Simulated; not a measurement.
# Density of states of glassy 50SiO₂-43CaO-7P₂O₅ (mol %)

Glassy 50SiO₂-43CaO-7P₂O₅ (mol %). The cell has 85 atoms. It was melted and quenched with a classical force field, then relaxed with the functional used here. Calculated with the PBE functional (a plane-wave cutoff of 420 eV and the Γ point alone). The curves show what each element contributes.

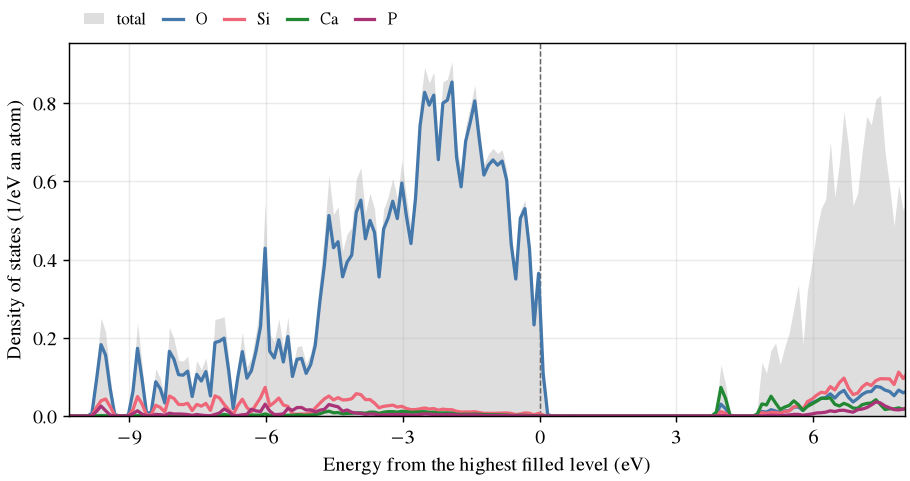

Filled and empty levels are 4.0 eV apart. Only the Γ point was run; other k-points may narrow this a little. The uppermost 1.5 eV of filled states are almost all O p. The coloured curves come from projections on atomic orbitals, which miss part of the empty states. The lone peak at 4.0 eV is a single level: the Γ point catches only the bottom of that band, and more k-points would fill the empty stretch above it. Gaps from PBE are as a rule too small. Another cell of the same composition would give somewhat different levels, above all at the edges of the gap, where single levels can stand apart from the rest.

Cost of the run (SCF and DOS, PBE, Ca13Si15P4O53, 85 atoms, k-mesh 1×1×1, cutoff 420 eV): 21 s of wall time on 4 threads of Arm Neoverse V1, shared host.
